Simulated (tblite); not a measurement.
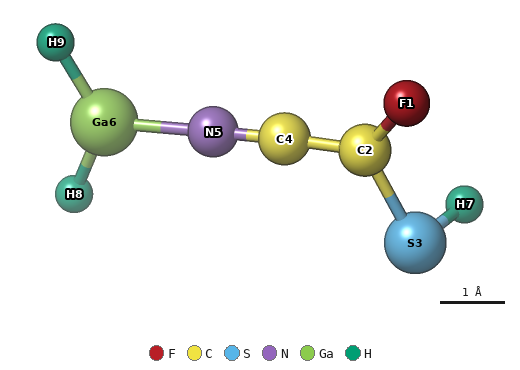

**Figure 1.** The input geometry (ball-and-stick view, seen at a tilt; atoms are numbered from 1 in the order of the input). Sticks mark near contacts. Bond lengths as drawn: C–C 1.31 Å, C–F 1.36 Å, C–N 1.21 Å, C–S 1.77 Å, Ga–H 1.54 Å, Ga–N 1.82 Å and H–S 1.34 Å.

# C$_{2}$H$_{3}$FGaNS: property calculation

- system: C$_{2}$H$_{3}$FGaNS
- method: GFN2-xTB, R-SCC, in an applied electric field, ALPB solvent ch2cl2 (tblite 0.8.0)

The geometry comes from this level: GFN2-xTB.

## Input (xtb_job.py)
```python
import json
import numpy as np
from tblite.interface import Calculator
from tblite.library import ffi
from rdkit import Chem

mol = Chem.MolFromMolFile("molecule.sdf", removeHs=False, sanitize=False)
symbols = [a.GetSymbol() for a in mol.GetAtoms()]
numbers = np.array([a.GetAtomicNum() for a in mol.GetAtoms()])
positions = mol.GetConformer().GetPositions() / 0.529177210903

calc = Calculator("GFN2-xTB", numbers, positions, charge=0, uhf=0)
calc.set("verbosity", 0)
calc.set("mixer-damping", 0.1)
calc.set("temperature", 2000 * 3.166811563e-6)  # kelvin to hartree
calc.set("max-iter", 100)
calc.set("accuracy", 0.01)
calc.set("guess", 2)  # eeqbc
calc.add("electric-field", ffi.new("double[3]", [-0.0015, 0.0119, -0.002]))  # atomic units
calc.add("alpb-solvation", "ch2cl2")
calc.add("bond-orders")
calc.add("molecular-multipoles")
res = calc.singlepoint()

thr = 0.2
print(f"Total energy: {res.get('energy'):.8f} Eh")
eps = np.atleast_2d(res.get("orbital-energies")) * 27.211386
occ = np.atleast_2d(res.get("orbital-occupations"))
filled = occ.sum(axis=0) if eps.shape[0] == 1 else occ[0]
homo = np.nonzero(filled > 0.5)[0].max()
print("  MO   occupation   energy/eV")
for i in range(max(0, homo - 4), min(eps.shape[1], homo + 5)):
    print(f"{i + 1:4d} {filled[i]:10.4f} {eps[0, i]:12.4f}")
mu = res.get("dipole") * 2.541746
print(f"Dipole moment: {np.linalg.norm(mu):.4f} D, components " + " ".join(f"{c:.4f}" for c in mu))
q = res.get("charges")
print("atom     charge    atomic energy/Eh")
for i, (s, e) in enumerate(zip(symbols, res.get("energies"))):
    print(f"{s:<2}{i + 1:<3} {q[i]:9.4f} {e:14.6f}")
bo = res.get("bond-orders")
bo = bo[..., 0] if bo.ndim == 3 else bo
print("Wiberg-Mayer bond orders above {}:".format(thr))
for i in range(len(symbols)):
    for k in range(i):
        if bo[i, k] > thr:
            print(f"  {symbols[k]}{k + 1}-{symbols[i]}{i + 1}  {bo[i, k]:.3f}")
print("traceless quadrupole (xx xy yy xz yz zz, e bohr^2):", np.round(res.get("quadrupole"), 4))
out = {k: np.asarray(res.get(k)).tolist() for k in ("energy", "gradient", "charges", "dipole", "orbital-energies", "orbital-occupations", "bond-orders", "energies", "quadrupole")}
out.update(symbols=symbols, positions=(positions * 0.529177210903).tolist())
json.dump(out, open("results.json", "w"))
```

## File molecule.sdf
```

     RDKit          3D

  9  8  0  0  0  0  0  0  0  0999 V2000
    2.7716    0.1115    0.7819 F   0  0  0  0  0  0  0  0  0  0  0  0
    1.5937   -0.5036    0.4935 C   0  0  0  0  0  0  0  0  0  0  0  0
    1.4862   -2.2505    0.7366 S   0  0  0  0  0  0  0  0  0  0  0  0
    0.4779    0.1416    0.2566 C   0  0  0  0  0  0  0  0  0  0  0  0
   -0.5875    0.6112   -0.0542 N   0  0  0  0  0  0  0  0  0  0  0  0
   -2.2029    1.3306   -0.4812 Ga  0  0  0  0  0  3  0  0  0  0  0  0
    2.0397   -2.6234   -0.4274 H   0  0  0  0  0  0  0  0  0  0  0  0
   -3.3743    0.3343   -0.5654 H   0  0  0  0  0  0  0  0  0  0  0  0
   -2.2044    2.8483   -0.7404 H   0  0  0  0  0  0  0  0  0  0  0  0
  2  1  1  0
  3  2  2  0
  4  2  1  0
  5  4  3  0
  6  5  1  0
  7  3  1  0
  8  6  1  0
  9  6  1  0
M  CHG  3   3   1   5   1   6  -2
M  END
$$$$
```

Machine: 1 thread of Arm Neoverse N1, 60 GiB of memory available, shared host.

Launched with:
```bash
python xtb_job.py
```

## Output
```
Total energy: -17.86430122 Eh
  MO   occupation   energy/eV
  12     2.0000     -13.5807
  13     2.0000     -12.9910
  14     2.0000     -12.0873
  15     1.9999     -11.1500
  16     1.9982     -10.6421
  17     0.0019      -8.2271
  18     0.0000      -6.8507
  19     0.0000      -6.0307
  20     0.0000      -5.7874
Dipole moment: 7.3030 D, components -4.9766 4.5360 -2.8272
atom     charge    atomic energy/Eh
F 1     -0.2402      -4.784088
C 2      0.1352      -2.067081
S 3     -0.3258      -3.456010
C 4      0.1193      -2.104366
N 5     -0.1513      -2.883158
Ga6      0.2755      -1.279758
H 7      0.1589      -0.391594
H 8     -0.0323      -0.463947
H 9      0.0607      -0.434298
Wiberg-Mayer bond orders above 0.2:
  F1-C2  0.926
  C2-S3  1.004
  C2-C4  1.566
  C4-N5  2.172
  N5-Ga6  0.901
  S3-H7  0.946
  Ga6-H8  0.784
  Ga6-H9  0.771
traceless quadrupole (xx xy yy xz yz zz, e bohr^2): [ -1.8976 -11.5252  -1.5416  -8.1976   7.6385   3.4393]
```

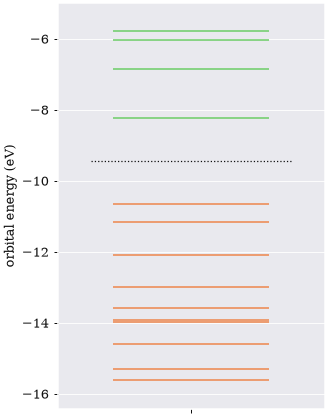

**Figure 2.** Orbital energies near the frontier; the dotted line parts filled from empty levels, and levels within 0.02 eV of each other stand side by side. Highest filled −10.64 eV, lowest empty −8.23 eV, 2.41 eV apart.

## Results in brief

- outcome: converged
- total energy: −17.864301 hartree
- basis functions: 37
- largest force: 1.929 eV/Å
- HOMO: −10.64 eV
- LUMO: −8.23 eV
- dipole moment: 7.30 D
- peak memory: 0.11 GiB

## Remarks

Settings chosen away from the usual ones: accuracy; damping; etemp; field; guess; max_iter; solvent; solvent_model. These settings are looser than, or depart from, a standard set-up, so the numbers are not reference values for this system.

The tblite run behind this (9 atoms in its input) took 0.3 s of wall time on one thread of Arm Neoverse N1. The machine was shared with other jobs.
